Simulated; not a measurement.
AlO: geometry relaxation

- system: AlO, multiplicity 2
- method: B3LYP/def2-SVP, UKS

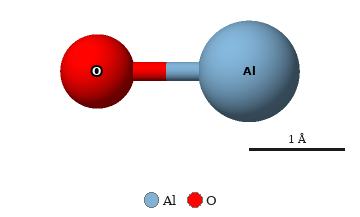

Figure 1. The structure as given in the input (ball-and-stick view, seen on its broad side). Sticks mark near contacts. Bond lengths as drawn: Al–O 1.60 Å.

Input:
```yaml
crystal:
  periodic: [false, false, false]
  atoms:
    - {symbol: Al, position_ang: [0.696700, -0.841400, 0.532500]}
    - {symbol: O, position_ang: [1.611700, -1.946300, 1.232100]}
basis:
  gaussian: {orbitals: def2-SVP}
magnetization: {spin_polarized: true, initial_magnetization: 1}
hamiltonian: {xc: {name: B3LYP}}
relax: {}
```

Hardware: 1 thread of Arm Neoverse V1, 112 GiB of memory available, shared host.

Run as:
```bash
dft run in.yaml --threads 1 --pin off --max-ram 3480MiB --events-out events.jsonl --progress --plain --runs-dir runs
```

Output:
```
The last accepted step is kept in runs//last_step.txt (removed where the run ends without a failure and the disk answers)
Functional definition: B3LYP
  name "B3LYP"
  parameter a0 = 0.2
  parameter ax = 0.72
  parameter ac = 0.81
  exchange = (1 - a0 - ax)*slater_x + ax*b88_x + a0*exact_x
  correlation = (1 - ac)*vwn_rpa_c + ac*lyp_c
309 factors; integrals over basis functions are off by at most 2.3e-4 eV
mean field evaluation 1: about -8627.2425 eV, gradient 5.1e1 eV
mean field evaluation 2: about -8446.1869 eV, gradient 1.3e2 eV
mean field evaluation 4: about -8638.9771 eV, gradient 6.4e0 eV
mean field evaluation 8: about -8639.2401 eV, gradient 7.5e-2 eV
mean field evaluation 16: about -8639.2431 eV, gradient 9.6e-5 eV
mean field -8639.24306732 eV, -317.4863268347 hartree, gradient 6.5e-6 eV, S^2 0.756389; 1 other end points of the search recorded, 0 dependent functions left out
the calculation of the forces begins
reference -8639.24322754 eV, -317.4863327229 hartree; 11, 10 occupied and 21, 22 virtual orbitals, 309 factors
relax step   1: F+E_penalty+E_count = -8639.24306732 eV  Δ(F+E_penalty+E_count) = +0.000e0 eV  max|allowed force component| = 1.116e0 eV/Å  Δτ_max = 0.0000 Å  (43 SCF iters, accepted)
these checks for a lower state are left out or cut short: starts, cluster_reference, orbital_swaps, neighbouring_geometries, increment
309 factors; integrals over basis functions are off by at most 2.1e-4 eV
mean field evaluation 32: about -8639.2658 eV, gradient 2.7e-5 eV
mean field -8639.26578041 eV, -317.4871615255 hartree, gradient 2.7e-5 eV, S^2 0.756889; 0 other end points of the search recorded, 0 dependent functions left out
the calculation of the forces begins
reference -8639.26594017 eV, -317.4871673964 hartree; 11, 10 occupied and 21, 22 virtual orbitals, 309 factors
relax step   2: F+E_penalty+E_count = -8639.26578041 eV  Δ(F+E_penalty+E_count) = -2.271e-2 eV  max|allowed force component| = 5.940e-1 eV/Å  Δτ_max = 0.0092 Å  (36 SCF iters, accepted)
these checks for a lower state are left out or cut short: starts, cluster_reference, orbital_swaps, neighbouring_geometries, increment
309 factors; integrals over basis functions are off by at most 2.2e-4 eV
mean field -8639.27568345 eV, -317.4875254556 hartree, gradient 3.0e-5 eV, S^2 0.757526; 0 other end points of the search recorded, 0 dependent functions left out
the calculation of the forces begins
reference -8639.27584274 eV, -317.4875313093 hartree; 11, 10 occupied and 21, 22 virtual orbitals, 309 factors
relax step   3: F+E_penalty+E_count = -8639.27568345 eV  Δ(F+E_penalty+E_count) = -9.903e-3 eV  max|allowed force component| = 4.894e-2 eV/Å  Δτ_max = 0.0109 Å  (35 SCF iters, accepted)
these checks for a lower state are left out or cut short: starts, cluster_reference, orbital_swaps, neighbouring_geometries, increment
309 factors; integrals over basis functions are off by at most 2.3e-4 eV
mean field -8639.27575404 eV, -317.4875280497 hartree, gradient 1.3e-5 eV, S^2 0.757604; 0 other end points of the search recorded, 0 dependent functions left out
the calculation of the forces begins
reference -8639.27591328 eV, -317.4875339017 hartree; 11, 10 occupied and 21, 22 virtual orbitals, 309 factors
relax step   4: F+E_penalty+E_count = -8639.27575404 eV  Δ(F+E_penalty+E_count) = -7.059e-5 eV  max|allowed force component| = 1.032e-2 eV/Å  Δτ_max = 0.0013 Å  (29 SCF iters, accepted)
these checks for a lower state are left out or cut short: starts, cluster_reference, orbital_swaps, neighbouring_geometries, increment
309 factors; integrals over basis functions are off by at most 2.3e-4 eV
mean field -8639.27575736 eV, -317.4875281716 hartree, gradient 1.4e-5 eV, S^2 0.757591; 0 other end points of the search recorded, 0 dependent functions left out
the calculation of the forces begins
reference -8639.27591661 eV, -317.4875340239 hartree; 11, 10 occupied and 21, 22 virtual orbitals, 309 factors
relax step   5: F+E_penalty+E_count = -8639.27575736 eV  Δ(F+E_penalty+E_count) = -3.318e-6 eV  max|allowed force component| = 1.774e-5 eV/Å  Δτ_max = 0.0002 Å  (25 SCF iters, accepted)
309 factors; integrals over basis functions are off by at most 2.3e-4 eV
mean field evaluation 64: about -8639.0950 eV, gradient 5.9e0 eV
```

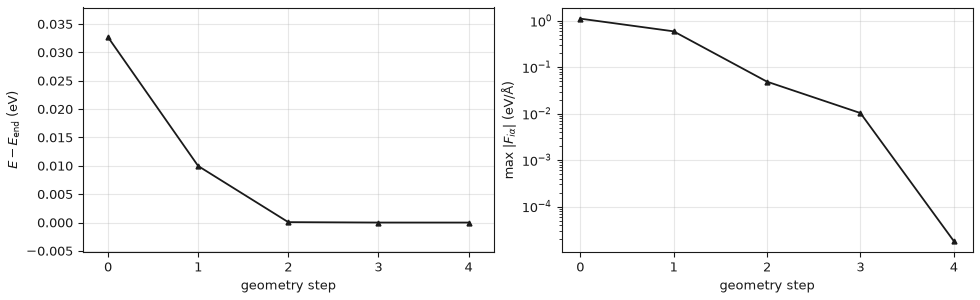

Figure 2. Progress of the relaxation, step by step (the first geometry is step 0 here and step 1 in the log).

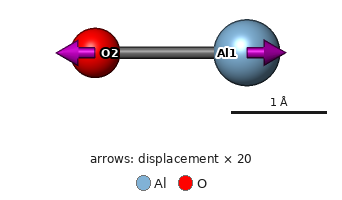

Figure 3. The starting structure with the displacements as pink arrows, magnified 20 times (ball-and-stick view, seen on its broad side). The two geometries are laid on each other by the best rigid fit. Over 4 geometry steps the energy falls by 0.033 eV. The largest force component goes from 1.1 to under 0.0001 eV/Å. The largest moves after the best rigid fit, 0.021 Å, are those of Al1 and O2. Largest moves by element: O 0.021 Å, Al 0.021 Å. Among the contacts that change: Al1–O2 1.596 → 1.638 Å. (Atoms are counted from 1 in the order of the input.)

```
mean field -8639.27575736 eV, -317.4875281716 hartree, gradient 1.4e-5 eV, S^2 0.757591; 2 other end points of the search recorded, 0 dependent functions left out
the calculation of the forces begins
reference -8639.27591661 eV, -317.4875340239 hartree; 11, 10 occupied and 21, 22 virtual orbitals, 309 factors
Total energy: -8639.27591661 eV, -317.4875340239 hartree
Atom 0 at     0.684573    -0.826757     0.523228 Å, force     0.000015    -0.000018     0.000011 eV/Å
Atom 1 at     1.623827    -1.960943     1.241372 Å, force    -0.000015     0.000018    -0.000011 eV/Å
Dipole moment:    -0.426251     0.514716    -0.325908 e Å
```

Trajectory as extended XYZ (Å, eV, eV/Å), 5 frames, from step=1 to step=5:
```
2
Properties=species:S:1:pos:R:3:forces:R:3 step=1 energy=-8639.24307
Al    0.6967   -0.8414    0.5325   -0.9242   1.1160  -0.7066
O     1.6117   -1.9463    1.2321    0.9242  -1.1160   0.7066
2
Properties=species:S:1:pos:R:3:forces:R:3 step=2 energy=-8639.26578
Al    0.6914   -0.8350    0.5284   -0.4919   0.5940  -0.3761
O     1.6170   -1.9527    1.2362    0.4919  -0.5940   0.3761
2
Properties=species:S:1:pos:R:3:forces:R:3 step=3 energy=-8639.27568
Al    0.6852   -0.8275    0.5237   -0.0405   0.0489  -0.0310
O     1.6232   -1.9602    1.2409    0.0405  -0.0489   0.0310
2
Properties=species:S:1:pos:R:3:forces:R:3 step=4 energy=-8639.27575
Al    0.6844   -0.8266    0.5231    0.0085  -0.0103   0.0065
O     1.6240   -1.9611    1.2415   -0.0085   0.0103  -0.0065
2
Properties=species:S:1:pos:R:3:forces:R:3 step=5 energy=-8639.27576
Al    0.6846   -0.8268    0.5232    0.0000   0.0000   0.0000
O     1.6238   -1.9609    1.2414    0.0000   0.0000   0.0000
```

Summary:

| quantity | value |
| --- | --- |
| outcome | converged |
| total energy | −317.487534 hartree |
| basis functions | 32 |
| largest force | 0.000 eV/Å |
| ⟨S²⟩ | 0.758 |
| SCF solution under orbital rotations | stable |
| dipole moment | 3.57 D |
| wall time | 5.1 s |
| peak memory | 0.091 GiB |
